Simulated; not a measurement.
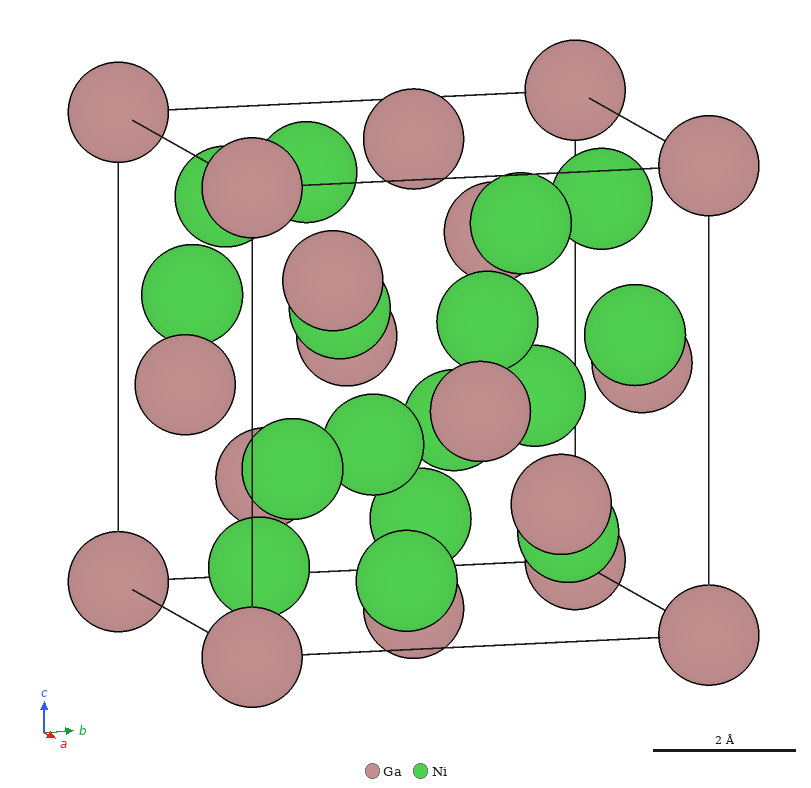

Figure: spheres-only view slightly off an axis. The conventional unit cell is drawn as a box. Cell: a = 6.71 Å, b = 6.71 Å, c = 6.71 Å, α = 90.00°, β = 90.00°, γ = 90.00°.

Origin of the cell: a random cell made by a generator, so it need not be a real form of the compound. Earlier steps of the study, as a rule a relaxation of our own, may have changed the cell and positions, so they can lie some per cent off the listed ones. The program was used for an electronic-structure calculation on it.

> Characterise what is shown.

The formula is GaNi$_{2}$. Space group: Fd-3m (No. 227). Lattice: face-centred cubic. Among the common structure types it is cubic Laves phase (C15, MgCu₂ type). Content of the cell: 8 Ga, 16 Ni (Z = 8). Ga is linked to twelve Ni and four Ga (about 2.8 Å to Ni, 2.9 Å to Ga). The coordination shell of Ni holds six Ga and six Ni (about 2.8 Å to Ga, 2.4 Å to Ni).

Theory: DFT PBE, scalar-relativistic, plane waves, PAW. Numerical settings: a plane-wave cutoff of 420 eV, k-points about 0.16 Å⁻¹ apart, Gaussian smearing of 0.1 eV, no spin polarisation (a spin-restricted run, not always the ground state).

> Predict the gap.

A metal: bands cross the Fermi level.

> How charged are the atoms, by the Bader scheme?

Ga +0.44 e; Ni -0.22 e.

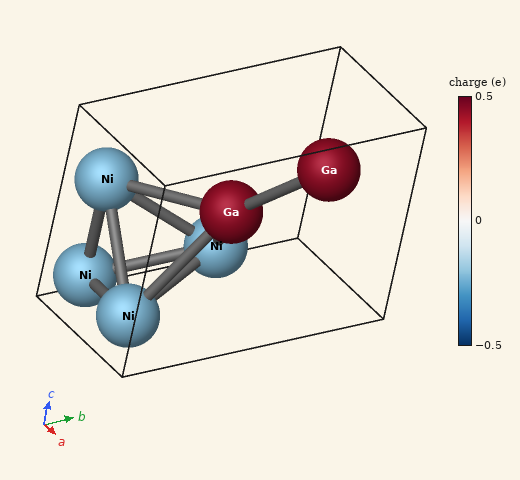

The atoms coloured by those charges. The run's cell of 6 atoms is drawn, so axes and origin can differ from the first picture.

> Does this geometry sit at a stationary point of the energy?

Yes. All forces vanish to within 0.01 eV/Å. The pressure is 0.0 GPa, close to zero.

Cost: the PBE single point behind this (6 atoms in its input) needed 62 s (wall time) on one thread of Arm Neoverse V2, with a peak memory of 0.52 GiB. Launch command: `dft run input.yaml --threads 1 --pin off --max-ram 2560MiB --backend cpu --events-out ev --progress --plain --runs-dir out`. The host was shared, and the program was a development build.
